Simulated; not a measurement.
# What Al6Si (built on the sites of a database entry of SiB6) distorts into, part 2 of 3

Which phase does Al6Si (built on the sites of a database entry of SiB6) fall into along its unstable mode, and how much energy does it gain?

DFT PBEsol, scalar-relativistic, plane waves, PAW.

So far. Step 4 (The mode frozen in, largest atomic shift 0.6 Å): The run ends at a pressure of -3.88 GPa, with forces up to 0.51 eV/Å. Step 5 (Energy along the mode, all amplitudes (two of the runs …): The lowest of the steps tried is the last one, at 0.6 Å, 27.0 meV/atom below the parent; the bottom of the well need not coincide with a step.

The structure was built from a prototype and need not be the compound's stable phase.

## 6. Relaxing from the distorted cell

Starting from the lowest point found, all atoms and the cell are let go, so that strain and other modes of the same symmetry can join in.

Input file input.yaml:

```yaml
crystal:
  lattice:
    - [6.1489135354, 0.0, 0.0]
    - [0.0, 6.1489135354, 0.0]
    - [0.0, 0.0, 6.1489135354]
  atoms:
    - { symbol: Si, position: [0.0, 0.0, 0.0] }
    - { symbol: Al, position: [0.1974385139, 0.4310017833, 0.5689982167] }
    - { symbol: Al, position: [0.5689982167, 0.1974385139, 0.5] }
    - { symbol: Al, position: [0.8025614861, 0.5689982167, 0.4310017833] }
    - { symbol: Al, position: [0.4310017833, 0.8025614861, 0.5] }
    - { symbol: Al, position: [0.4310017833, 0.5, 0.1974385139] }
    - { symbol: Al, position: [0.5689982167, 0.5, 0.8025614861] }
kpoints:
  mp_grid: { grid: [6, 6, 6] }
hamiltonian:
  xc: pbesol
scf:
  occupations: { method: methfessel_paxton, width: 0.15 }
output:
  forces: true
  stress: true
  eigenvalues: true
relax:
  adjacent_minimum: "off"
  f_tol: 0.002
  max_steps: 120
  cell: { stress_tol: 0.03 }
```

Run with:

```
dft run input.yaml --threads 8 --pin off --max-ram 14336MiB --backend cpu --events-out ev --progress --plain --runs-dir out
```

Numbers of over 12 decimals in the logs are rounded to 6 here.

The program printed:

```text
[...]
Crystal: 7 atoms, lattice volume = 232.485 Å³
Basis set: ecut = 420 eV, 4553 PW (Γ), exchange–correlation on 90×90×90 points (8 copies of the dense FFT grid, shifted against one another)
Bands: 18, of which v1, the nominal top of the filled ones, is band 11 counted from 1 (10 counted from 0)
Symmetry: 4 space group operations
[...]
k-points: 68 of 216
[...]
SCF iter   1: F=—  HF=-3760.693565 eV  |F-HF|=—  |Δ(HF+E_count)|=         —  Δρ=9.25e-3  dr2=1.27e0  ethr=1.77e-3  ⟨swp⟩=7.5  Hψ=7909  notcnv=0
[...]
SCF iter   8: F=-3760.580216 eV  HF=-3760.580216 eV  |F-HF|=1.81e-8  |Δ(HF+E_count)|=   2.29e-8  S|Δr|=    0.00e0  Δρ=1.73e-6  dr2=3.33e-8  ethr=4.55e-10  ⟨swp⟩=7.7  Hψ=5844  notcnv=0
SCF 1 converged in 8 iterations: F = -3760.580216 eV  dr2 = 3.33e-8
[...]
relax step   1: F+E_penalty+E_count = -3760.58021604 eV  Δ(F+E_penalty+E_count) = +0.000e0 eV  max|allowed force component| = 5.025e-1 eV/Å  Δτ_max = 0.0000 Å  P = -3.882 GPa  Ω = 232.485 Å³  (8 SCF iters, dr2 threshold 1.00e-7 eV, accepted)
Crystal: 7 atoms, lattice volume = 208.723 Å³
Basis set: ecut = 420 eV, 4043 PW (Γ), exchange–correlation on 90×90×90 points (8 copies of the dense FFT grid, shifted against one another)
[...]
iter 1 solved again at ethr=9.75e-4 eV; its pass at ethr=3.10e-3 eV (dr2=2.15e-1 eV) is discarded
[...]
SCF iter   6: F=-3761.305459 eV  HF=-3761.305459 eV  |F-HF|=1.49e-7  |Δ(HF+E_count)|=   2.86e-6  S|Δr|=    0.00e0  Δρ=7.70e-6  dr2=2.65e-7  ethr=3.18e-9  ⟨swp⟩=7.8  Hψ=6658  notcnv=0
SCF 2 converged in 6 iterations: F = -3761.305459 eV  dr2 = 2.65e-7
[...]
relax step   2: F+E_penalty+E_count = -3761.30545886 eV  Δ(F+E_penalty+E_count) = -7.252e-1 eV  max|allowed force component| = 4.592e-1 eV/Å  Δτ_max = 0.1129 Å  P = -2.925 GPa  Ω = 208.723 Å³  energy of the carried Pulay correction = +3.394e-3 eV  (6 SCF iters, dr2 threshold 7.00e-7 eV, accepted)
Crystal: 7 atoms, lattice volume = 184.608 Å³
Basis set: ecut = 420 eV, 3655 PW (Γ), exchange–correlation on 90×90×90 points (8 copies of the dense FFT grid, shifted against one another)
[...]
SCF iter   7: F=-3762.315042 eV  HF=-3762.315042 eV  |F-HF|=9.64e-9  |Δ(HF+E_count)|=   3.66e-7  S|Δr|=    0.00e0  Δρ=2.84e-6  dr2=4.50e-8  ethr=3.18e-9  ⟨swp⟩=5.9  Hψ=5708  notcnv=0
SCF 3 converged in 7 iterations: F = -3762.315042 eV  dr2 = 4.50e-8
[...]
relax step   3: F+E_penalty+E_count = -3762.31504165 eV  Δ(F+E_penalty+E_count) = -1.010e0 eV  max|allowed force component| = 8.591e-1 eV/Å  Δτ_max = 0.1951 Å  P = -2.741 GPa  Ω = 184.608 Å³  energy of the carried Pulay correction = +7.235e-3 eV  (7 SCF iters, dr2 threshold 7.00e-7 eV, accepted)
[... from here on, the SCF cycles and remarks between the steps are left out ...]
relax step   4: F+E_penalty+E_count = -3763.59792883 eV  Δ(F+E_penalty+E_count) = -1.283e0 eV  max|allowed force component| = 1.075e0 eV/Å  Δτ_max = 0.1938 Å  P = -3.296 GPa  Ω = 165.544 Å³  energy of the carried Pulay correction = +1.060e-2 eV  (6 SCF iters, dr2 threshold 7.00e-7 eV, accepted)
relax step   5: F+E_penalty+E_count = -3765.09434145 eV  Δ(F+E_penalty+E_count) = -1.496e0 eV  max|allowed force component| = 1.207e0 eV/Å  Δτ_max = 0.1884 Å  P = -2.758 GPa  Ω = 147.311 Å³  energy of the carried Pulay correction = +1.414e-2 eV  (6 SCF iters, dr2 threshold 7.00e-7 eV, accepted)
relax step   6: F+E_penalty+E_count = -3766.32638400 eV  Δ(F+E_penalty+E_count) = -1.232e0 eV  max|allowed force component| = 7.793e-1 eV/Å  Δτ_max = 0.1948 Å  P = -1.703 GPa  Ω = 133.964 Å³  energy of the carried Pulay correction = +1.695e-2 eV  (6 SCF iters, dr2 threshold 7.00e-7 eV, accepted)
relax step   7: F+E_penalty+E_count = -3766.98811249 eV  Δ(F+E_penalty+E_count) = -6.617e-1 eV  max|allowed force component| = 7.343e-1 eV/Å  Δτ_max = 0.1990 Å  P = +0.119 GPa  Ω = 125.323 Å³  energy of the carried Pulay correction = +1.887e-2 eV  (6 SCF iters, dr2 threshold 7.00e-7 eV, accepted)
relax step   8: F+E_penalty+E_count = -3767.31631419 eV  Δ(F+E_penalty+E_count) = -3.282e-1 eV  max|allowed force component| = 3.563e-1 eV/Å  Δτ_max = 0.2000 Å  P = +0.230 GPa  Ω = 122.578 Å³  energy of the carried Pulay correction = +1.950e-2 eV  (5 SCF iters, dr2 threshold 7.00e-7 eV, accepted)
relax step   9: F+E_penalty+E_count = -3767.38517202 eV  Δ(F+E_penalty+E_count) = -6.886e-2 eV  max|allowed force component| = 6.032e-1 eV/Å  Δτ_max = 0.1946 Å  P = +1.040 GPa  Ω = 120.326 Å³  energy of the carried Pulay correction = +2.003e-2 eV  (5 SCF iters, dr2 threshold 7.00e-7 eV, accepted)
relax step  10: F+E_penalty+E_count = -3767.53951534 eV  Δ(F+E_penalty+E_count) = -1.543e-1 eV  max|allowed force component| = 2.095e-1 eV/Å  Δτ_max = 0.1112 Å  P = +0.844 GPa  Ω = 119.948 Å³  energy of the carried Pulay correction = +2.012e-2 eV  (5 SCF iters, dr2 threshold 7.00e-7 eV, accepted)
relax step  11: F+E_penalty+E_count = -3767.57182310 eV  Δ(F+E_penalty+E_count) = -3.231e-2 eV  max|allowed force component| = 4.368e-2 eV/Å  Δτ_max = 0.0589 Å  P = +0.367 GPa  Ω = 121.081 Å³  energy of the carried Pulay correction = +1.985e-2 eV  (5 SCF iters, dr2 threshold 7.00e-7 eV, accepted)
relax step  12: F+E_penalty+E_count = -3767.56049915 eV  Δ(F+E_penalty+E_count) = +1.132e-2 eV  max|allowed force component| = 1.295e-1 eV/Å  Δτ_max = 0.0665 Å  P = -1.143 GPa  Ω = 123.798 Å³  energy of the carried Pulay correction = +1.922e-2 eV  (5 SCF iters, dr2 threshold 7.00e-7 eV, rejected (line search))
relax step  13: F+E_penalty+E_count = -3767.57899778 eV  Δ(F+E_penalty+E_count) = -7.175e-3 eV  max|allowed force component| = 1.903e-2 eV/Å  Δτ_max = 0.0306 Å  P = -0.024 GPa  Ω = 121.862 Å³  energy of the carried Pulay correction = +1.967e-2 eV  (7 SCF iters, accepted)
relax step  14: F+E_penalty+E_count = -3767.57936890 eV  Δ(F+E_penalty+E_count) = -3.711e-4 eV  max|allowed force component| = 3.821e-3 eV/Å  Δτ_max = 0.0106 Å  P = +0.014 GPa  Ω = 121.799 Å³  energy of the carried Pulay correction = +1.968e-2 eV  (5 SCF iters, dr2 threshold 2.68e-8 eV, accepted)
relax step  15: F+E_penalty+E_count = -3767.57937552 eV  Δ(F+E_penalty+E_count) = -6.623e-6 eV  max|allowed force component| = 9.153e-4 eV/Å  Δτ_max = 0.0007 Å  P = -0.000 GPa  Ω = 121.818 Å³  energy of the carried Pulay correction = +1.968e-2 eV  (3 SCF iters, dr2 threshold 3.61e-9 eV, accepted)
relax step  16: F+E_penalty+E_count = -3767.57659323 eV  Δ(F+E_penalty+E_count) = +2.782e-3 eV  max|allowed force component| = 8.977e-4 eV/Å  Δτ_max = 0.0000 Å  P = -0.033 GPa  Ω = 121.818 Å³  stress off target by 4.22e-2 GPa  SCF on the basis re-selected at this cell (its energy is not comparable with the rows above)  (5 SCF iters)
relax step  17: F+E_penalty+E_count = -3767.57662282 eV  Δ(F+E_penalty+E_count) = -2.959e-5 eV  max|allowed force component| = 1.141e-3 eV/Å  Δτ_max = 0.0006 Å  P = +0.017 GPa  Ω = 121.732 Å³  energy of the carried Pulay correction = +2.601e-5 eV  (4 SCF iters, dr2 threshold 4.45e-9 eV, accepted)
[...]
SCF iter   1: F=—  HF=-3767.576565 eV  |F-HF|=—  |Δ(HF+E_count)|=         —  Δρ=2.10e-6  dr2=6.00e-9  ethr=1.08e-7  ⟨swp⟩=3.0  Hψ=11014  notcnv=0
eigensolver tolerance schedule: the retry pair's looser diagonalisation over-reported the residual by 3955.53 of it (diagonalisation noise at 0.16 of the residual, at the tolerance the schedule requests for it); recorded, not acted on — ethr = c·dr2/N_el stays at c = 1.0e-1
SCF iter   2: F=—  HF=-3767.576598 eV  |F-HF|=—  |Δ(HF+E_count)|=   3.30e-5  S|Δr|=    0.00e0  Δρ=9.74e-7  dr2=1.08e-9  ethr=2.73e-11  ⟨swp⟩=3.3  Hψ=2752  notcnv=0
[...]
SCF iter   5: F=-3767.576598 eV  HF=-3767.576598 eV  |F-HF|=8.64e-12  |Δ(HF+E_count)|=  1.36e-12  S|Δr|=    0.00e0  Δρ=1.33e-7  dr2=2.34e-11  ethr=1.00e-12  ⟨swp⟩=5.9  Hψ=5336  notcnv=0
SCF 18 converged in 5 iterations: F = -3767.576598 eV  dr2 = 2.34e-11
relax step  18: F+E_penalty+E_count = -3767.57659782 eV  Δ(F+E_penalty+E_count) = +2.500e-5 eV  max|allowed force component| = 1.142e-3 eV/Å  Δτ_max = 0.0000 Å  P = +0.017 GPa  Ω = 121.732 Å³  stress off target by 2.84e-2 GPa  SCF on the basis re-selected at this cell (its energy is not comparable with the rows above)  (5 SCF iters)
[...]
SCF converged after 5 iterations
[...]
Free energy (F): -3767.576598 eV
[...]
Internal energy: -3767.578223 eV  (E = F + TS)
E sigma→0 (E₀):  -3767.577004 eV
Entropy (-TS):   0.001625 eV (0.232 meV/atom)
Fermi energy:    7.363315 eV
[...]
--- Forces (eV/Å), atoms counted from 1 ---
  atom   1  Si     0.00000000     0.00000000     0.00000000
  atom   2  Al     0.00085663     0.00114188    -0.00114188
  atom   3  Al     0.00045464    -0.00027714     0.00081638
  atom   4  Al    -0.00085663    -0.00114188     0.00114188
  atom   5  Al    -0.00045464     0.00027714    -0.00081638
  atom   6  Al    -0.00045464     0.00081638    -0.00027714
  atom   7  Al     0.00045464    -0.00081638     0.00027714
  max |Σ_I F_I| component: 1.08e-19 eV/Å
--- Stress (GPa, compression-positive) ---
        0.005759      -0.008241       0.008241
       -0.008241       0.022535       0.000106
        0.008241       0.000106       0.022535
  P = ⅓ Tr σ = 0.0169 GPa (0.169 kbar)
--- Band table (eV; the first three rows and the last of 68) ---
  k-point 0: bands = [... 7 lower, 4.5824, 5.0134, 5.7596, 6.2850, 7.0951, 7.5031, 9.1029, 10.1771, ... 3 higher]
  k-point 1: bands = [... 7 lower, 4.3252, 5.0452, 6.0367, 6.5236, 7.3042, 7.8174, 8.4596, 9.1685, ... 3 higher]
  k-point 2: bands = [... 7 lower, 4.6563, 5.9787, 6.2943, 6.4964, 7.1000, 8.1407, 8.5220, 8.8249, ... 3 higher]
  k-point 67: bands = [... 7 lower, 3.3675, 8.0599, 8.4800, 8.6304, 9.6265, 10.4736, 10.5589, 10.7252, ... 3 higher]
--- Relaxed structure (16 steps of the walk, 15 accepted, 2 SCFs on fresh bases) ---
  F+E_penalty+E_count = -3767.57659782 eV   max|allowed force component| = 1.142e-3 eV/Å   (the final SCF, on the basis selected at the relaxed cell)
  cell:  # Å, volume = 121.7318 Å³
    - [4.732493, 0.391038, -0.391038]
    - [0.391038, 5.141205, 0.582699]
    - [-0.391038, 0.582699, 5.141205]
  atoms:
    - { symbol: Si, position: [1.0592045730760764e-18, 0, -4.811131354519159e-19] }
    - { symbol: Al, position: [0.233533, 0.326990, 0.673010] }
    - { symbol: Al, position: [0.728106, 0.136180, 0.492631] }
    - { symbol: Al, position: [0.766467, 0.673010, 0.326990] }
    - { symbol: Al, position: [0.271894, 0.863820, 0.507369] }
    - { symbol: Al, position: [0.271894, 0.492631, 0.136180] }
    - { symbol: Al, position: [0.728106, 0.507369, 0.863820] }
```

The job ended after 32 s (8 threads of Arm Neoverse V2, shared host; peak memory 0.8 GiB; 4 min of CPU time).

Relaxation path:

```
step  energy less that of the first step (eV)  largest force component (eV/Å)  pressure (GPa)  volume (Å³)
   1                                   0.0000                          0.5025           -3.88       232.49
   2                                  -0.7252                          0.4592           -2.93       208.72
   3                                  -1.7348                          0.8591           -2.74       184.61
   4                                  -3.0177                          1.0754           -3.30       165.54
   5                                  -4.5141                          1.2068           -2.76       147.31
   6                                  -5.7462                          0.7793           -1.70       133.96
   7                                  -6.4079                          0.7343            0.12       125.32
   8                                  -6.7361                          0.3563            0.23       122.58
   9                                  -6.8050                          0.6032            1.04       120.33
  10                                  -6.9593                          0.2095            0.84       119.95
  11                                  -6.9916                          0.0437            0.37       121.08
  12                                  -6.9803                          0.1295           -1.14       123.80
  13                                  -6.9988                          0.0190           -0.02       121.86
  14                                  -6.9992                          0.0038            0.01       121.80
  15                                  -6.9992                          0.0009            0.00       121.82
 16*                                  -6.9964                          0.0009           -0.03       121.82
  17                                  -6.9964                          0.0011            0.02       121.73
 18*                                  -6.9964                          0.0011            0.02       121.73
```

Relaxation steps marked * repeat the geometry before them on a plane-wave basis chosen anew for their cell, so energy and pressure can jump there. Relaxation step 12 was tried and not accepted.

Forces are held to the 4 operations that the run works with; a distortion that breaks them can't arise in this run.

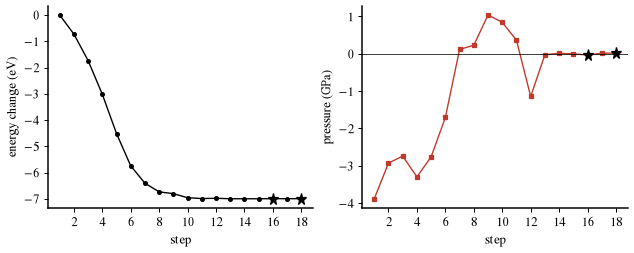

Energy and pressure along the relaxation. Stars mark steps on a basis chosen anew.

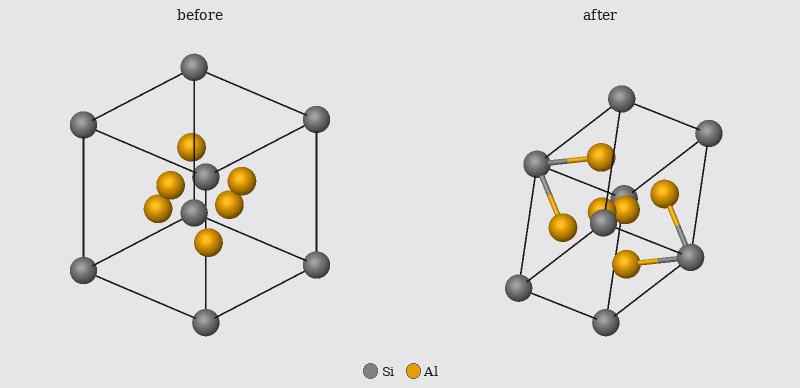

The structure before and after the relaxation, drawn at the same scale. Bonds to atoms that aren't drawn are left out.

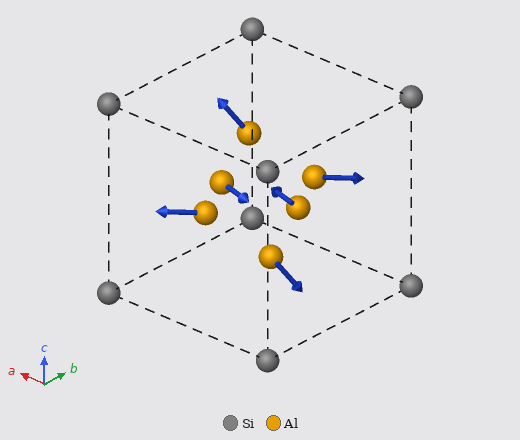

Displacements in the relaxation, exaggerated, measured against the changing cell; the longest in the cell stands for 0.79 Å. Some periodic images of atoms are drawn too.

```
     cell as run  before  after   change
           a (Å)   6.149  4.765  -22.5 %
           b (Å)   6.149  5.189  -15.6 %
           c (Å)   6.149  5.189  -15.6 %
           α (°)   90.00  77.48  -13.9 %
           β (°)   90.00  98.45   +9.4 %
           γ (°)   90.00  81.55   -9.4 %
volume (Å³/atom)   33.21  17.39  -47.6 %
```

The atoms that moved most (Å, as changes of fractional coordinates times the final cell):

```
atom      dx      dy      dz  length
 Al7   0.732   0.136   0.257   0.788
 Al3   0.732  -0.257  -0.136   0.788
 Al6  -0.732  -0.136  -0.257   0.788
 Al5  -0.732   0.257   0.136   0.788
 Al4  -0.089   0.460  -0.460   0.657
 Al2   0.089  -0.460   0.460   0.657
```

This step gave:

| Item | Value |
| --- | --- |
| pressure | 0.01694 GPa |
| volume per atom | 17.39 Å³ |

The distorted start has space group C2/m; the relaxation ends in C2/m.

## 7. The new phase in its own primitive cell

The relaxed structure is symmetrised, reduced to its primitive cell and relaxed tightly, as its phonons need.

Input file input.yaml:

```yaml
crystal:
  lattice:
    - [3.2469830401, -4.0474111047, 0.0]
    - [3.2469830401, 4.0474111047, 0.0]
    - [-1.1189268616, 0.0, 4.6314488102]
  atoms:
    - { symbol: Si, position: [0.0, 0.0, 0.0] }
    - { symbol: Al, position: [0.3269899931, 0.3269899931, 0.7664673279] }
    - { symbol: Al, position: [0.1361803828, 0.5073693303, 0.2718943881] }
    - { symbol: Al, position: [0.6730100069, 0.6730100069, 0.2335326721] }
    - { symbol: Al, position: [0.8638196172, 0.4926306697, 0.7281056119] }
    - { symbol: Al, position: [0.4926306697, 0.8638196172, 0.7281056119] }
    - { symbol: Al, position: [0.5073693303, 0.1361803828, 0.2718943881] }
kpoints:
  mp_grid: { grid: [6, 6, 6] }
hamiltonian:
  xc: pbesol
scf:
  occupations: { method: methfessel_paxton, width: 0.15 }
output:
  forces: true
  stress: true
  eigenvalues: true
relax:
  adjacent_minimum: "off"
  f_tol: 0.001
  max_steps: 60
  cell: { stress_tol: 0.01 }
```

The program printed:

```text
[...]
Crystal: 7 atoms, lattice volume = 121.732 Å³
Basis set: ecut = 420 eV, 2363 PW (Γ), exchange–correlation on 72×72×64 points (8 copies of the dense FFT grid, shifted against one another)
Bands: 18, of which v1, the nominal top of the filled ones, is band 11 counted from 1 (10 counted from 0)
Symmetry: 4 space group operations
[...]
k-points: 68 of 216
[...]
- [3.247288, 4.048057, 0.000444237]
    - [-1.118398, 0, 4.631311]
  atoms:
    - { symbol: Si, position: [0, 0, 0.0] }
    - { symbol: Al, position: [0.327043, 0.327043, 0.766455] }
    - { symbol: Al, position: [0.136150, 0.507321, 0.271869] }
    - { symbol: Al, position: [0.672957, 0.672957, 0.233545] }
    - { symbol: Al, position: [0.863850, 0.492679, 0.728131] }
    - { symbol: Al, position: [0.492679, 0.863850, 0.728131] }
    - { symbol: Al, position: [0.507321, 0.136150, 0.271869] }
[key lines of the parts left out:]
SCF converged after 7 iterations
Free energy (F): -3767.576601 eV
Fermi energy:    7.360561 eV
P = ⅓ Tr σ = -0.0019 GPa (-0.019 kbar)
```

Elapsed: 3.3 s, on 8 threads; peak memory 0.56 GiB.

Little changed from the start: no atom moved by 0.005 Å and no cell edge by 0.1 %.

Numbers from this step:

- pressure: -0.001883 GPa

The largest force component left is 0.72 meV/Å and the pressure is -0.002 GPa, within the tolerances set. The cell now holds 17.39 Å³/atom.

(Continued in part 3 of 3.)

[Logs are printed without paths, hosts, clocks, repeated set-up lines and the standing remarks that a program may print on its own settings, such as how far it seeks lower states.]

[Hosts, paths, dates, database ids (printed as entryN), source tags and the programs' standing remarks are cut or masked in the printed files.]
